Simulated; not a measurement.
# What a change does: single-point calculation on Li3SI

System: Li3SI (5 atoms in the cell).
Method of the first run: DFT LDA, scalar-relativistic, plane waves, PAW, no spin polarisation.

Text and figures count atoms from 1; the logs count them from 0 in places.

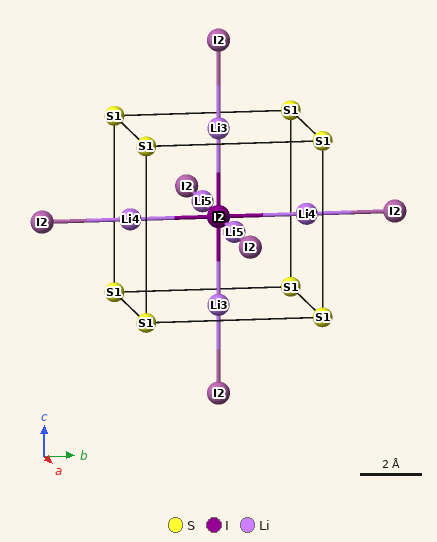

**Figure 1.** The input geometry (ball-and-stick view of the cell of the calculation, seen slightly off an axis; neighbours outside the cell are drawn fainter; atoms are numbered from 1 in the order of the input). An atom can appear more than once, as a periodic image.

**The input, the first run**
```yaml
crystal:
  lattice:
    - [5.92, 0.0, 0.0]
    - [0.0, 5.92, 0.0]
    - [0.0, 0.0, 5.92]
  atoms:
    - { symbol: S, position: [0.0, 0.0, 0.0] }
    - { symbol: I, position: [0.5, 0.5, 0.5] }
    - { symbol: Li, position: [0.5, 0.5, 0.0] }
    - { symbol: Li, position: [0.5, 0.0, 0.5] }
    - { symbol: Li, position: [0.0, 0.5, 0.5] }
basis:
  ecutwfc: 420
kpoints:
  mp_grid: { grid: [4, 4, 4] }
hamiltonian:
  xc: lda
scf:
  occupations: { method: gaussian, width: 0.05 }
output:
  forces: true
  stress: true
  eigenvalues: true
```

Command:
```bash
dft run input.yaml --threads 1 --pin off --max-ram 1228MiB --backend cpu --events-out ev --progress --plain --runs-dir out
```

Hardware: 1 thread of Arm Neoverse V2, 128 GiB of memory available, shared host.

**Output, shortened to warnings, some set-up lines, iterations and results (the first run)**
```
Basis set: ecut = 420 eV, 3959 PW (Γ)
Symmetry: 48 space group operations
k-points: 10 of 64
Initial density: superposition of atomic densities (neutral atoms: chi_scale 0, normalization atom), corrected by the library's trained network
[...]
SCF iter   1: F=—  HF=-8831.196851 eV  |F-HF|=—  |Δ(HF+E_count)|=         —  Δρ=4.64e-3  dr2=9.37e-2  ethr=1.77e-3  ⟨swp⟩=7.2  Hψ=1179  notcnv=0
SCF iter   2: F=—  HF=-8831.175034 eV  |F-HF|=—  |Δ(HF+E_count)|=   2.18e-2  Δρ=2.21e-3  dr2=2.58e-2  ethr=2.93e-4  ⟨swp⟩=2.2  Hψ=342  notcnv=0  defer=9
SCF iter   3: F=—  HF=-8831.169556 eV  |F-HF|=—  |Δ(HF+E_count)|=   5.48e-3  Δρ=3.63e-4  dr2=4.98e-4  ethr=8.06e-5  ⟨swp⟩=2.5  Hψ=334  notcnv=0  defer=9
SCF iter   4: F=—  HF=-8831.169597 eV  |F-HF|=—  |Δ(HF+E_count)|=   4.07e-5  Δρ=1.35e-4  dr2=8.32e-5  ethr=1.56e-6  ⟨swp⟩=2.0  Hψ=271  notcnv=0  defer=9
SCF iter   5: F=—  HF=-8831.169603 eV  |F-HF|=—  |Δ(HF+E_count)|=   5.81e-6  Δρ=2.75e-5  dr2=4.34e-6  ethr=2.60e-7  ⟨swp⟩=2.1  Hψ=283  notcnv=0  defer=9
SCF iter   6: F=—  HF=-8831.169603 eV  |F-HF|=—  |Δ(HF+E_count)|=   1.20e-7  Δρ=1.06e-5  dr2=5.04e-7  ethr=1.36e-8  ⟨swp⟩=2.0  Hψ=313  notcnv=0  defer=9
SCF iter   7: F=-8831.169603 eV  HF=-8831.169603 eV  |F-HF|=7.94e-9  |Δ(HF+E_count)|=   8.34e-8  Δρ=3.20e-6  dr2=4.20e-8  ethr=3.13e-10  ⟨swp⟩=11.1  Hψ=1055  notcnv=0
SCF 1 converged in 7 iterations: F = -8831.169603 eV  dr2 = 4.20e-8
SCF converged after 7 iterations
Free energy (F): -8831.169603 eV
Harris-Foulkes:  -8831.169603 eV  (|F-HF|=7.94e-9)
Internal energy: -8831.169603 eV  (E = F + TS)
E sigma→0 (E₀):  -8831.169603 eV
Entropy (-TS):   -0.000000 eV (-0.000 meV/atom)
Fermi energy:    0.693431 eV
--- Per-component energies (eV) ---
  E_band       = -809.547563
  E_kinetic    = 350.039236
  E_local      = -3563.943849  (includes V_loc(G=0)·N_el)
  E_nonlocal   = -155.883830
  E_hartree    = 1634.862353
  E_xc         = -248.703531
  E_vxc        = -249.203728  (∫ρ·V_xc dr)
  E_paw        = -5284.401309  (= ΣΔE_a)
  E_vpaw       = -460.272148  (= ΣTr[D̂ρ^β])
  E_aug_tail   = 0.000139  (compensation charges beyond the density's cutoff)
  E_ewald      = -1564.073224
  E_core_change = 0.934413  (= ΣΔE_core)
  E_smearing   = -0.000000  (= −TS)
  E_closure    = 0.000000  (closes the sum)
  Σ components = -8831.169603   (vs F -8831.169603, Δ=0.00e0)
--- Forces (eV/Å), atoms counted from 1 ---
  atom   1  S     -0.00000000     0.00000000     0.00000000
  atom   2  I      0.00000000     0.00000000     0.00000000
  atom   3  Li     0.00000000    -0.00000000     0.00000000
  atom   4  Li     0.00000000    -0.00000000    -0.00000000
  atom   5  Li     0.00000000    -0.00000000     0.00000000
  max |Σ_I F_I| component: 5.18e-29 eV/Å
--- Stress (GPa, compression-positive) ---
       -4.318672       0.000000       0.000000
        0.000000      -4.318672      -0.000000
        0.000000       0.000000      -4.318672
  P = ⅓ Tr σ = -4.3187 GPa (-43.187 kbar)
```

For the second run the input was changed thus:
```diff
-    - [5.92, 0.0, 0.0]
-    - [0.0, 5.92, 0.0]
-    - [0.0, 0.0, 5.92]
+    - [5.8481124338, 0.0, 0.0]
+    - [0.0, 5.8481124338, 0.0]
+    - [0.0, 0.0, 5.8481124338]
```

Predict how the results change.

With the same functional and potentials, the second run lies 40.5 meV per atom lower. The gap on the mesh goes from 0.29 to 0.36 eV. The volume per atom goes from 41.49 to 40.00 Å³. The number of SCF iterations is the same. The plane waves at Γ go from 3959 to 3887.

**Output, shortened to warnings, some set-up lines, iterations and results (the second run)**
```
Basis set: ecut = 420 eV, 3887 PW (Γ)
Symmetry: 48 space group operations
k-points: 10 of 64
Initial density: superposition of atomic densities (neutral atoms: chi_scale 0, normalization atom), corrected by the library's trained network
[...]
SCF iter   1: F=—  HF=-8831.399931 eV  |F-HF|=—  |Δ(HF+E_count)|=         —  Δρ=4.70e-3  dr2=9.27e-2  ethr=1.77e-3  ⟨swp⟩=6.8  Hψ=1167  notcnv=0
SCF iter   2: F=—  HF=-8831.377604 eV  |F-HF|=—  |Δ(HF+E_count)|=   2.23e-2  Δρ=2.24e-3  dr2=2.52e-2  ethr=2.90e-4  ⟨swp⟩=2.2  Hψ=345  notcnv=0  defer=9
SCF iter   3: F=—  HF=-8831.372072 eV  |F-HF|=—  |Δ(HF+E_count)|=   5.53e-3  Δρ=3.88e-4  dr2=5.54e-4  ethr=7.87e-5  ⟨swp⟩=2.3  Hψ=321  notcnv=0  defer=9
SCF iter   4: F=—  HF=-8831.372118 eV  |F-HF|=—  |Δ(HF+E_count)|=   4.54e-5  Δρ=1.47e-4  dr2=8.68e-5  ethr=1.73e-6  ⟨swp⟩=2.0  Hψ=271  notcnv=0  defer=9
SCF iter   5: F=—  HF=-8831.372128 eV  |F-HF|=—  |Δ(HF+E_count)|=   9.78e-6  Δρ=2.85e-5  dr2=4.75e-6  ethr=2.71e-7  ⟨swp⟩=2.4  Hψ=309  notcnv=0  defer=9
SCF iter   6: F=—  HF=-8831.372128 eV  |F-HF|=—  |Δ(HF+E_count)|=   8.05e-8  Δρ=1.11e-5  dr2=4.36e-7  ethr=1.49e-8  ⟨swp⟩=2.0  Hψ=312  notcnv=0  defer=9
SCF iter   7: F=-8831.372128 eV  HF=-8831.372128 eV  |F-HF|=1.24e-8  |Δ(HF+E_count)|=   7.94e-8  Δρ=3.43e-6  dr2=4.58e-8  ethr=3.13e-10  ⟨swp⟩=11.3  Hψ=1112  notcnv=0
SCF 1 converged in 7 iterations: F = -8831.372128 eV  dr2 = 4.58e-8
SCF converged after 7 iterations
Free energy (F): -8831.372128 eV
Harris-Foulkes:  -8831.372128 eV  (|F-HF|=1.24e-8)
Internal energy: -8831.372128 eV  (E = F + TS)
E sigma→0 (E₀):  -8831.372128 eV
Fermi energy:    0.852026 eV
--- Per-component energies (eV) ---
  E_band       = -805.257704
  E_kinetic    = 350.438362
  E_local      = -3530.441622  (includes V_loc(G=0)·N_el)
  E_nonlocal   = -155.813215
  E_hartree    = 1620.247988
  E_xc         = -248.975236
  E_vxc        = -249.560051  (∫ρ·V_xc dr)
  E_paw        = -5284.463378  (= ΣΔE_a)
  E_vpaw       = -460.368171  (= ΣTr[D̂ρ^β])
  E_aug_tail   = 0.000060  (compensation charges beyond the density's cutoff)
  E_ewald      = -1583.299499
  E_core_change = 0.934413  (= ΣΔE_core)
  E_smearing   = -0.000000  (= −TS)
  E_closure    = 0.000000  (closes the sum)
  Σ components = -8831.372128   (vs F -8831.372128, Δ=0.00e0)
--- Forces (eV/Å), atoms counted from 1 ---
  atom   1  S     -0.00000000    -0.00000000     0.00000000
  atom   2  I      0.00000000    -0.00000000    -0.00000000
  atom   3  Li     0.00000000     0.00000000     0.00000000
  atom   4  Li     0.00000000    -0.00000000    -0.00000000
  atom   5  Li     0.00000000    -0.00000000    -0.00000000
  max |Σ_I F_I| component: 1.46e-28 eV/Å
--- Stress (GPa, compression-positive) ---
       -4.369942      -0.000000       0.000000
       -0.000000      -4.369942      -0.000000
        0.000000      -0.000000      -4.369942
  P = ⅓ Tr σ = -4.3699 GPa (-43.699 kbar)
```

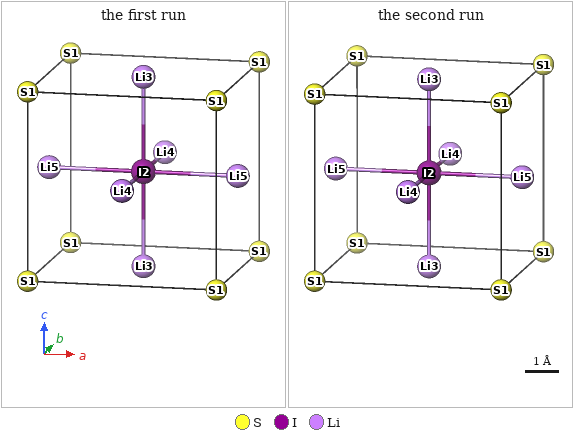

**Figure 2.** The two input geometries at one scale (ball-and-stick view of the cell of the calculation, seen slightly off an axis). No atom moves by more than 0.005 Å relative to the cell. The drawn cell changes as follows: a = b = c 5.920 → 5.848 Å (−1.2 %); the volume changes by −3.6 %. Among the contacts that change: I2–Li3 2.960 → 2.924 Å.

**The two runs side by side**

```csv
quantity,the first run,the second run
outcome,converged,converged
free energy per atom (eV),−1766.2339,−1766.2744
gap on the mesh (eV),0.29,0.36
pressure (GPa),−4.32,−4.37
volume per atom (Å³),41.49,40.00
largest force (eV/Å),0.000,0.000
SCF iterations,7,7
irreducible k-points,10,10
plane waves at Γ,3959,3887
wall time (shared host),2.8 s,2.7 s
```
